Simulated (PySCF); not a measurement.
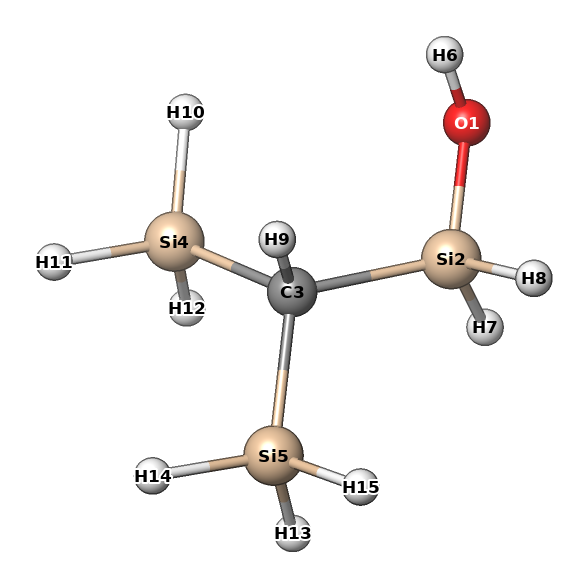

Computed geometry: GFN2-xTB optimisation. No frequency run is at hand to confirm it as a minimum. Method: B3LYP/pcJ-1 indirect spin-spin coupling, non-relativistic, gas phase (PySCF 2.14.0). Isotopes: 13C, 1H, 17O, 29Si.

Give the spin–spin coupling constants of these pairs, with the number of bonds between them: C3/Si4, Si5/H14, Si2/Si4, Si5/H9, O1/Si5, Si2/H15, Si4/H13, Si4/H7, Si5/H10.

```
    pair  bonds apart  J (Hz)
 C3, Si4            1   −35.6
Si5, H14            1  −216.2
Si2, Si4            2    −4.2
 Si5, H9            2     9.1
 O1, Si5            3     0.8
Si2, H15            3    −2.7
Si4, H13            3    −1.2
 Si4, H7            3    −0.9
Si5, H10            3   −12.6
```

The geometry is semi-empirical. Around Si such bond lengths and angles can be off by a tenth of an ångström or more and by several degrees, and values that hang on the shape move with them.

Cost: the B3LYP/pcJ-1 indirect spin-spin coupling run behind this (15 atoms in its input) took 2 min on one thread of Arm Neoverse N1, with a peak memory of 1 GiB. The host was shared, so the time is rough.
